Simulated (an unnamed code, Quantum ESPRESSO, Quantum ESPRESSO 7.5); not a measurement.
**honeycomb SbBi, 1 layer: biaxial strain by an ASE script**

How do the band edges of honeycomb SbBi, 1 layer move against the vacuum when the sheet is stretched?

Method: plane-wave DFT, PBE, GBRV ultrasoft pseudopotentials (geometry by the unnamed code with PAW datasets; geometry under PBE), in Quantum ESPRESSO 7.5.

**1. Starting point**

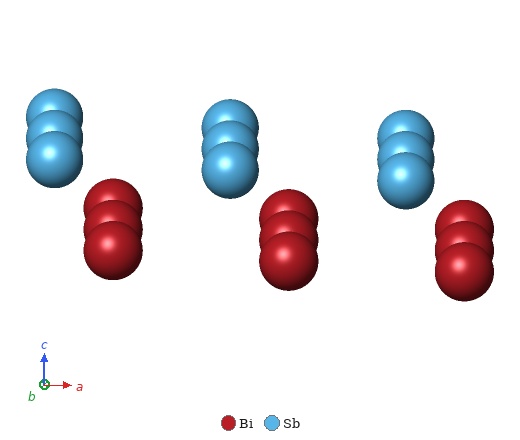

The cell as given, nearly edge on (bismuth red, antimony blue). 3×3×1 cells are drawn.

The cell holds 2 atoms: 1 Bi and 1 Sb. Its edges and angles: a = 4.240 Å, b = 4.240 Å, c = 16.690 Å, α = 90.0°, β = 90.0°, γ = 120.0°. It derives from SbBi. Vacuum lies along c.

Coordinates:

```cif
data_structure
_symmetry_space_group_name_H-M 'P 1'
_symmetry_Int_Tables_number 1
_cell_length_a 4.2400
_cell_length_b 4.2400
_cell_length_c 16.6900
_cell_angle_alpha 90.000
_cell_angle_beta 90.000
_cell_angle_gamma 120.000
_cell_volume 259.85
loop_
_atom_site_label
_atom_site_type_symbol
_atom_site_fract_x
_atom_site_fract_y
_atom_site_fract_z
_atom_site_occupancy
Bi1 Bi 0.66667 0.33333 0.44937 1
Sb2 Sb 0.33333 0.66667 0.55063 1
```

This sheet is a model structure: its symmetry is held, and its stability is not tested here.

**2. Relaxation with the unnamed code**

The geometry comes first, from a plane-wave PAW code, so that the later runs on this slab share one structure.

Input file input.yaml:

```yaml
crystal:
  lattice:
    - [4.24, 0.0, 0.0]
    - [-2.12, 3.671947712, 0.0]
    - [0.0, 0.0, 16.69]
  atoms:
    - { symbol: Bi, position: [0.6666666667, 0.3333333333, 0.4493708808] }
    - { symbol: Sb, position: [0.3333333333, 0.6666666667, 0.5506291192] }
kpoints:
  mp_grid: { grid: [6, 6, 1] }
hamiltonian:
  xc: pbe
scf:
  occupations: { method: fermi_dirac, width: 0.05 }
  convergence: { dr2_threshold: 1.0e-08 }
efield:
  axis: 3
  dipole_correction: true
  ramp_position: 0.97
  ramp_width: 0.04
relax:
  f_tol: 0.01
  cell: { fix: [c, alpha, beta] }
output:
  write_potential: true
  write_density: true
  volumetric_format: npy
```

Started as:

```console
> dft run input.yaml --threads 2 --pin off --max-ram 4096MiB --backend cpu --events-out ev --progress --plain --runs-dir out
```

Numbers of over 12 decimals in the logs are rounded to 6 here.

Log:

```text
Warning: relax.cell: scf.convergence.dr2_threshold = 1e-8 eV is looser than the 2e-10 eV advised for a relaxation that steers and ends on the stress (1e-10 eV for each atom of the cell: 2). What an SCF threshold leaves in a stress goes as its square root, and in the free energy as the threshold itself, and one threshold admits the most on a small cell: [figures from the program's tests cut] Set scf.convergence.dr2_threshold to 2e-10 eV or tighter. The threshold is an SCF's pass mark: one that does not reach it within its budget of iterations ends unconverged, or closes short of it on a stop that the run arms, and scf.convergence.dr2_threshold's page says what that costs each kind of run
Engine: dft, x86_64-unknown-linux-gnu
Pseudopotentials: kind: paw
Pseudopotential: Bi, paw, valence charge 15, recommended cutoff 420 eV (normal), Bi.paw
Pseudopotential: Sb, paw, valence charge 15, recommended cutoff 420 eV (normal), Sb.paw
Functional definition: PBE
  parameter kappa = 0.804
  parameter beta = 0.066725
  exchange = pbe_x(kappa = kappa, mu = beta*pi^2/3)
  correlation = pbe_c(beta = beta)
Crystal: 2 atoms, lattice volume = 259.848 Å³
Basis set: ecut = 420 eV, 5065 PW (Γ), exchange–correlation on 60×60×240 points (8 copies of the dense FFT grid, shifted against one another)
Bands: 19, of which v1, the nominal top of the filled ones, is band 15 counted from 1 (14 counted from 0)
Symmetry: 6 space group operations
Space group: P3m1 (ITA 156), of the structure as read, at distance tolerance 6.4e-5 Å
k-points: 7 of 36 (time reversal used)
Non-local potential: Bi, projectors of the file, l = 0: 2, l = 1: 2, l = 2: 2, l = 3: 2
Non-local potential: Sb, projectors of the file, l = 0: 2, l = 1: 2, l = 2: 2, l = 3: 2
PAW form: soft (Blöchl's): semilocal exchange-correlation on the pseudo side does not see the compensation charge
PAW one-centre angular grid: Bi, 590 points (default); XC on 64 Gauss nodes
PAW one-centre angular grid: Sb, 590 points (default); XC on 64 Gauss nodes
Initial density: superposition of atomic densities (neutral atoms: chi_scale 0, normalization atom), corrected by the library's trained network
Initial wavefunctions: pseudopotential atomic-orbital guess
Functional: x = pbe(κ = 0.804, μ = 0.219515), c = pbe(β = 0.066725)
SCF iter   1: F=—  HF=-18880.814515 eV  |F-HF|=—  |Δ(HF+E_count)|=         —  Δρ=9.19e-4  dr2=1.78e-2  ethr=1.77e-3  p=-0.020 e·Å  D=-1.38e-2 V/Å  ΔV_dip=0.23 eV  dr2_dipole=7.19e-3  V_vac-E_F(+/−)=4.16/3.93 eV  ⟨swp⟩=7.0  Hψ=780  notcnv=0
efield: sawtooth ramp at fractional position 0.9700 (set: `efield.ramp_position`, or a place that a band, a saddle search or an elastic batch's reference lends), width 0.0400; the density the first Hamiltonian is built on has a dipole p = -0.020 e·Å; the dipole correction subtracts the counter field D = -1.38e-2 V/Å, which shifts the + side's vacuum level by +0.23 eV against the − side's; the planar-averaged density in the ramp window peaks in size at 4.3e-5 e/Å³
preconditioner: auto → Resta (q_TF=auto, 1.904 Å⁻¹)  ε∞=1.8  [insulator: Δε(μ)=1.001 eV  Ē_g=7.921 eV  σ=0.050 eV  W_gap=1.00  n_scr=40 (ndim 8)  ℏωp=7.3 eV  f_vac=0.660  D(μ)=0.00/eV (n_scr^D=0)  ε∞_Penn≈1.8  vacuum switching on, ρ_ref=4.6e-3 e/Å³]
SCF iter   2: F=—  HF=-18880.820214 eV  |F-HF|=—  |Δ(HF+E_count)|=   5.70e-3  Δρ=1.60e-3  dr2=5.80e-2  ethr=5.93e-5  p=-0.061 e·Å  D=-4.27e-2 V/Å  ΔV_dip=0.71 eV  dr2_dipole=1.39e-2  V_vac-E_F(+/−)=4.36/3.65 eV  ⟨swp⟩=3.9  Hψ=336  notcnv=0
SCF iter   3: F=—  HF=-18880.813452 eV  |F-HF|=—  |Δ(HF+E_count)|=   6.76e-3  Δρ=3.64e-4  dr2=1.19e-3  ethr=5.93e-5  p=-0.040 e·Å  D=-2.77e-2 V/Å  ΔV_dip=0.46 eV  dr2_dipole=4.16e-4  V_vac-E_F(+/−)=4.23/3.76 eV  ⟨swp⟩=2.9  Hψ=183  notcnv=0
SCF iter   4: F=—  HF=-18880.813909 eV  |F-HF|=—  |Δ(HF+E_count)|=   4.58e-4  Δρ=1.45e-4  dr2=6.14e-5  ethr=3.96e-6  p=-0.049 e·Å  D=-3.38e-2 V/Å  ΔV_dip=0.56 eV  dr2_dipole=2.80e-6  V_vac-E_F(+/−)=4.24/3.68 eV  ⟨swp⟩=3.0  Hψ=248  notcnv=0
SCF iter   5: F=—  HF=-18880.813910 eV  |F-HF|=—  |Δ(HF+E_count)|=   8.76e-7  Δρ=5.08e-5  dr2=8.47e-6  ethr=2.05e-7  p=-0.049 e·Å  D=-3.43e-2 V/Å  ΔV_dip=0.57 eV  dr2_dipole=4.04e-9  V_vac-E_F(+/−)=4.25/3.67 eV  ⟨swp⟩=2.0  Hψ=245  notcnv=0
SCF iter   6: F=—  HF=-18880.813810 eV  |F-HF|=—  |Δ(HF+E_count)|=   1.00e-4  Δρ=1.19e-5  dr2=5.48e-7  ethr=2.82e-8  p=-0.049 e·Å  D=-3.44e-2 V/Å  ΔV_dip=0.57 eV  dr2_dipole=3.33e-8  V_vac-E_F(+/−)=4.25/3.67 eV  ⟨swp⟩=2.0  Hψ=239  notcnv=0
SCF iter   7: F=—  HF=-18880.813810 eV  |F-HF|=—  |Δ(HF+E_count)|=   3.82e-7  Δρ=3.78e-6  dr2=6.55e-8  ethr=1.83e-9  p=-0.049 e·Å  D=-3.44e-2 V/Å  ΔV_dip=0.57 eV  dr2_dipole=6.84e-10  V_vac-E_F(+/−)=4.25/3.67 eV  ⟨swp⟩=2.0  Hψ=239  notcnv=0
SCF iter   8: F=-18880.813810 eV  HF=-18880.813810 eV  |F-HF|=4.51e-9  |Δ(HF+E_count)|=   2.74e-8  Δρ=9.59e-7  dr2=2.00e-9  ethr=3.33e-11  p=-0.049 e·Å  D=-3.44e-2 V/Å  ΔV_dip=0.57 eV  dr2_dipole=4.59e-12  V_vac-E_F(+/−)=4.25/3.67 eV  ⟨swp⟩=10.3  Hψ=908  notcnv=0
SCF 1 converged in 8 iterations: F = -18880.813810 eV  dr2 = 2.00e-9
  greatest PAW one-centre occupation: 0.996 electrons in one spin orbital (limit 2), on the Sb atom at site 1 (counted from 0), in its partial waves of l = 2
relax step   1: F+E_penalty+E_count = -18880.81381026 eV  Δ(F+E_penalty+E_count) = +0.000e0 eV  max|allowed force component| = 1.071e-1 eV/Å  Δτ_max = 0.0000 Å  P = -0.045 GPa  Ω = 259.848 Å³  fix = [c, alpha, beta]  reactions: c -0.112 GPa  (8 SCF iters, accepted)
Crystal: 2 atoms, lattice volume = 261.210 Å³
Basis set: ecut = 420 eV, 5101 PW (Γ), exchange–correlation on 60×60×240 points (8 copies of the dense FFT grid, shifted against one another)
Initial density: handed on by an earlier stage of this run
Initial wavefunctions: those handed on with the density
iter 1 solved again at ethr=5.08e-6 eV; its pass at ethr=3.10e-3 eV (dr2=1.52e-3 eV) is discarded
SCF iter   1: F=—  HF=-18880.812367 eV  |F-HF|=—  |Δ(HF+E_count)|=         —  Δρ=5.82e-4  dr2=1.64e-3  ethr=5.08e-6  p=-0.050 e·Å  D=-3.44e-2 V/Å  ΔV_dip=0.57 eV  dr2_dipole=9.69e-6  V_vac-E_F(+/−)=4.34/3.77 eV  ⟨swp⟩=2.3  Hψ=888  notcnv=0
[...]
SCF iter   2: F=—  HF=-18880.814747 eV  |F-HF|=—  |Δ(HF+E_count)|=   2.01e-4  Δρ=2.01e-4  dr2=1.23e-4  ethr=2.13e-6  p=-0.049 e·Å  D=-3.41e-2 V/Å  ΔV_dip=0.57 eV  dr2_dipole=1.30e-5  V_vac-E_F(+/−)=4.31/3.74 eV  ⟨swp⟩=3.0  Hψ=243  notcnv=0
SCF iter   3: F=—  HF=-18880.814761 eV  |F-HF|=—  |Δ(HF+E_count)|=   1.47e-5  Δρ=1.29e-4  dr2=3.01e-4  ethr=4.12e-7  p=-0.051 e·Å  D=-3.56e-2 V/Å  ΔV_dip=0.59 eV  dr2_dipole=8.28e-5  V_vac-E_F(+/−)=4.31/3.72 eV  ⟨swp⟩=3.0  Hψ=213  notcnv=0  recentre
SCF iter   4: F=—  HF=-18880.814720 eV  |F-HF|=—  |Δ(HF+E_count)|=   4.13e-5  Δρ=5.60e-5  dr2=1.35e-5  ethr=4.12e-7  p=-0.050 e·Å  D=-3.44e-2 V/Å  ΔV_dip=0.57 eV  dr2_dipole=2.58e-6  V_vac-E_F(+/−)=4.30/3.73 eV  ⟨swp⟩=2.0  Hψ=147  notcnv=0
SCF iter   5: F=—  HF=-18880.814709 eV  |F-HF|=—  |Δ(HF+E_count)|=   1.09e-5  Δρ=8.54e-6  dr2=1.95e-7  ethr=4.50e-8  p=-0.050 e·Å  D=-3.46e-2 V/Å  ΔV_dip=0.58 eV  dr2_dipole=1.65e-9  V_vac-E_F(+/−)=4.30/3.72 eV  ⟨swp⟩=1.6  Hψ=137  notcnv=0
SCF iter   6: F=—  HF=-18880.814608 eV  |F-HF|=—  |Δ(HF+E_count)|=   1.01e-4  Δρ=2.05e-6  dr2=1.35e-8  ethr=6.51e-10  p=-0.050 e·Å  D=-3.46e-2 V/Å  ΔV_dip=0.58 eV  dr2_dipole=1.63e-9  V_vac-E_F(+/−)=4.30/3.72 eV  ⟨swp⟩=3.0  Hψ=253  notcnv=0
SCF iter   7: F=-18880.814608 eV  HF=-18880.814608 eV  |F-HF|=2.76e-10  |Δ(HF+E_count)|=   5.02e-9  Δρ=3.07e-7  dr2=3.45e-10  ethr=3.33e-11  p=-0.050 e·Å  D=-3.46e-2 V/Å  ΔV_dip=0.58 eV  dr2_dipole=1.43e-12  V_vac-E_F(+/−)=4.30/3.72 eV  ⟨swp⟩=8.9  Hψ=823  notcnv=0
SCF 3 converged in 7 iterations: F = -18880.814608 eV  dr2 = 3.45e-10
relax step   3: F+E_penalty+E_count = -18880.81460829 eV  Δ(F+E_penalty+E_count) = -7.980e-4 eV  max|allowed force component| = 1.777e-3 eV/Å  Δτ_max = 0.0079 Å  P = +0.009 GPa  Ω = 260.592 Å³  energy of the carried Pulay correction = -3.549e-5 eV  fix = [c, alpha, beta]  reactions: c +0.002 GPa  (7 SCF iters, accepted)
Initial wavefunctions: pseudopotential atomic-orbital guess (no wavefunctions were taken with the density)
iter 1 solved again at ethr=4.75e-7 eV; its pass at ethr=3.10e-3 eV (dr2=1.42e-4 eV) is discarded
SCF iter   1: F=—  HF=-18880.814654 eV  |F-HF|=—  |Δ(HF+E_count)|=         —  Δρ=1.06e-5  dr2=1.31e-8  ethr=4.75e-7  p=-0.050 e·Å  D=-3.46e-2 V/Å  ΔV_dip=0.58 eV  dr2_dipole=1.13e-12  V_vac-E_F(+/−)=4.30/3.72 eV  ⟨swp⟩=3.3  Hψ=1150  notcnv=0
efield: sawtooth ramp at fractional position 0.9700 (set: `efield.ramp_position`, or a place that a band, a saddle search or an elastic batch's reference lends), width 0.0400; the density the first Hamiltonian is built on has a dipole p = -0.050 e·Å; the dipole correction subtracts the counter field D = -3.46e-2 V/Å, which shifts the + side's vacuum level by +0.58 eV against the − side's; the planar-averaged density in the ramp window peaks in size at 2.2e-6 e/Å³
eigensolver tolerance schedule: the retry pair's looser diagonalisation over-reported the residual by 10884.42 of it (diagonalisation noise at an unbounded share of the residual, at the tolerance the schedule requests for it); recorded, not acted on — ethr = c·dr2/N_el stays at c = 1.0e-1
preconditioner: auto → Resta (q_TF=auto, 1.903 Å⁻¹)  ε∞=1.8  [insulator: Δε(μ)=0.975 eV  Ē_g=7.923 eV  σ=0.050 eV  W_gap=1.00  n_scr=40 (ndim 8)  ℏωp=7.3 eV  f_vac=0.659  D(μ)=0.00/eV (n_scr^D=0)  ε∞_Penn≈1.8  vacuum switching on, ρ_ref=4.6e-3 e/Å³]
SCF iter   2: F=—  HF=-18880.814605 eV  |F-HF|=—  |Δ(HF+E_count)|=   4.85e-5  Δρ=5.38e-6  dr2=5.40e-9  ethr=3.33e-11  p=-0.050 e·Å  D=-3.46e-2 V/Å  ΔV_dip=0.58 eV  dr2_dipole=1.96e-10  V_vac-E_F(+/−)=4.30/3.72 eV  ⟨swp⟩=11.0  Hψ=1265  notcnv=0
SCF iter   3: F=-18880.814641 eV  HF=-18880.814624 eV  |F-HF|=1.71e-5  |Δ(HF+E_count)|=   1.86e-5  Δρ=3.31e-6  dr2=3.19e-9  ethr=1.80e-11  p=-0.050 e·Å  D=-3.46e-2 V/Å  ΔV_dip=0.58 eV  dr2_dipole=6.60e-10  V_vac-E_F(+/−)=4.30/3.72 eV  ⟨swp⟩=8.4  Hψ=941  notcnv=0
SCF 4 converged in 3 iterations: F = -18880.814641 eV  dr2 = 3.19e-9
relax step   4: F+E_penalty+E_count = -18880.81464087 eV  Δ(F+E_penalty+E_count) = -3.258e-5 eV  max|allowed force component| = 1.762e-3 eV/Å  Δτ_max = 0.0000 Å  P = +0.009 GPa  Ω = 260.592 Å³  fix = [c, alpha, beta]  reactions: c +0.002 GPa  stress off target by 1.20e-2 GPa on what of the cell is left free  SCF on the basis re-selected at this cell (its energy is not comparable with the rows above)  (3 SCF iters)
basis re-selected at this cell: Δ(F+E_penalty+E_count) = -3.258e-5 eV, ΔP = -0.000 GPa vs the last step (what re-selecting the basis moved, of the pressure what is left beyond the Pulay correction that the steps carried, after the strain that the cell walked since its last selection, with what the two solves' SCF thresholds leave and, on support functions, any second-order correction that the steps lacked; it is no m [...]
WARN: The output density's exchange-correlation potential varies sharply where the density is thin. Do not read a vacuum level from v_tot or v_xc, or from such a field of the output density. On a cell that repeats whose density bears no net charge and no dipole along the vacuum's axis use v_es (v_loc + v_h of the components); under efield.dipole_correction with no amplitude use v_es + v_field, which holds any externa [...]
SCF converged after 3 iterations
Free energy (F): -18880.814641 eV
Harris-Foulkes:  -18880.814624 eV  (|F-HF|=1.71e-5)
Internal energy: -18880.814636 eV  (E = F + TS)
E sigma→0 (E₀):  -18880.814638 eV
Entropy (-TS):   -0.000005 eV (-0.003 meV/atom)
Fermi energy:    -0.502842 eV
Dipole field:    D = -0.034550 V/Å  (p = -0.049756 e·Å, saw-weighted, corrected)
Work function:   Φ+ = 4.3003 eV   Φ− = 3.7237 eV
Levels:          The Fermi level and band energies are counted from a zero that moves with the ramp; work functions are not
--- Per-component energies (eV) ---
  E_band       = -584.941751
  E_kinetic    = 508.250359
  E_local      = -12486.994645  (includes V_loc(G=0)·N_el)
  E_nonlocal   = 921.285663
  E_hartree    = 5745.629141
  E_xc         = -288.326525
  E_vxc        = -238.526932  (∫ρ·V_xc dr)
  E_paw        = -15238.523991  (= ΣΔE_a)
  E_vpaw       = -780.388862  (= ΣTr[D̂ρ^β])
  E_aug_tail   = -0.000437  (compensation charges beyond the density's cutoff)
  E_efield     = 0.000860  (sawtooth field / dipole correction)
  E_vefield    = 0.174712  (∫n·V_field dr)
  E_ewald      = 1957.864940
  E_smearing   = -0.000005  (= −TS)
  E_closure    = -0.000000  (closes the sum)
  Σ components = -18880.814641   (vs F -18880.814641, Δ=0.00e0)
--- Forces (eV/Å), atoms counted from 1 ---
  atom   1  Bi     0.00000000    -0.00000000    -0.00176426
  atom   2  Sb     0.00000000     0.00000000     0.00176035
  max |Σ_I F_I| component: 3.91e-6 eV/Å
--- Stress (GPa, compression-positive) ---
        0.011994      -0.000000       0.000000
       -0.000000       0.011994      -0.000000
        0.000000      -0.000000       0.001725
  P = ⅓ Tr σ = 0.0086 GPa (0.086 kbar)
--- Band table (eV; the first three rows and the last of 7) ---
  k-point 0: bands = [... 11 lower, -8.1421, -1.6230, -1.0050, -1.0050, -0.0297, 1.6806, 1.6806, 2.8953]
  k-point 1: bands = [... 11 lower, -8.2133, -2.7070, -1.5677, -1.5101, 0.5038, 1.8327, 2.1051, 3.2444]
  k-point 2: bands = [... 11 lower, -8.6704, -3.8613, -2.1959, -1.9687, 0.1660, 1.9153, 2.3943, 3.9104]
  k-point 6: bands = [... 11 lower, -9.3878, -4.2677, -2.9168, -2.7752, 0.5149, 2.3147, 2.3405, 5.3441]
--- Relaxed structure (3 steps of the walk, 2 accepted, 1 SCFs on fresh bases) ---
  F+E_penalty+E_count = -18880.81464087 eV   max|allowed force component| = 1.762e-3 eV/Å   (the final SCF, on the basis selected at the relaxed cell)
  cell:  # Å, volume = 260.5918 Å³
    - [4.246067, 0, 0]
    - [-2.123034, 3.677202, 0]
    - [0, 0, 16.69]
  atoms:
    - { symbol: Bi, position: [0.666667, 0.333333, 0.449844] }
    - { symbol: Sb, position: [0.333333, 0.666667, 0.550156] }
```

Wall time 5.4 s (2 threads of Intel Xeon Platinum 8488C (Sapphire Rapids), shared host); peak memory 0.5 GiB.

The steps of the relaxation:

```
step  energy less that of the first step (eV)  largest force component (eV/Å)  pressure (GPa)  volume (Å³)
   1                                   0.0000                          0.1071           -0.04       259.85
   2                                   0.0021                          0.2170            0.14       261.21
   3                                  -0.0008                          0.0018            0.01       260.59
  4*                                  -0.0008                          0.0018            0.01       260.59
```

Relaxation steps marked * repeat the geometry before them on a plane-wave basis chosen anew for their cell, so energy and pressure can jump there. Relaxation step 2 was tried and not accepted.

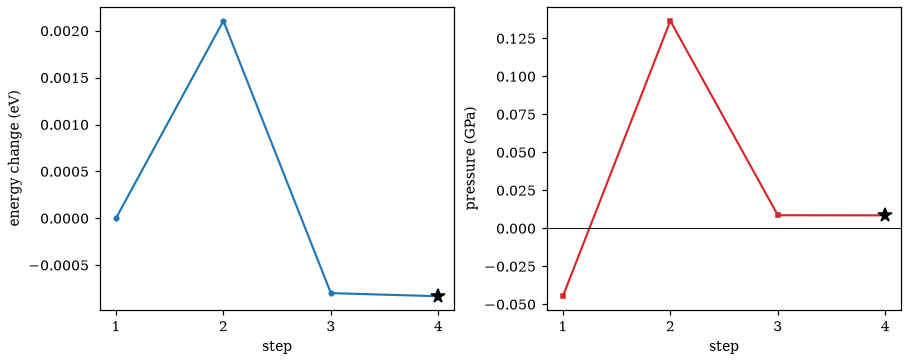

Energy and pressure along the relaxation. Stars mark steps on a basis chosen anew.

```
cell as run  before  after  change
      a (Å)   4.240  4.246  +0.1 %
      b (Å)   4.240  4.246  +0.1 %
```

The relaxed structure:

```xyz
2
Lattice="4.2461 0.0000 0.0000 -2.1230 3.6772 0.0000 0.0000 0.0000 16.6900" Properties=species:S:1:pos:R:3
Bi    2.1230    1.2257    7.5079
Sb    0.0000    2.4515    9.1821
```

This step gave:

| Quantity | Value |
| --- | --- |
| free energy | -18880.8146 eV |
| Fermi energy | -0.5028 eV |
| gap by band count | 0.9753 eV |
| symmetry operations | 6 |
| dipole along the normal | -0.04976 e·Å |
| vacuum level at the upper face over a Fermi level inside the gap | 4.300 eV |
| vacuum level at the lower face over a Fermi level inside the gap | 3.724 eV |

[end of part 1 of 2]

[Logs are printed without paths, hosts, clocks, repeated set-up lines and the standing remarks that a program may print on its own settings, such as how far it seeks lower states.]

[Hosts, paths, dates, database ids (printed as entryN), source tags and the programs' standing remarks are cut or masked in the printed files.]

[Maps of the electrostatic potential energy from the unnamed code leave out the sawtooth potential of an applied field or a dipole correction, so their vacuum need not be flat; planar profiles and work functions include it.]
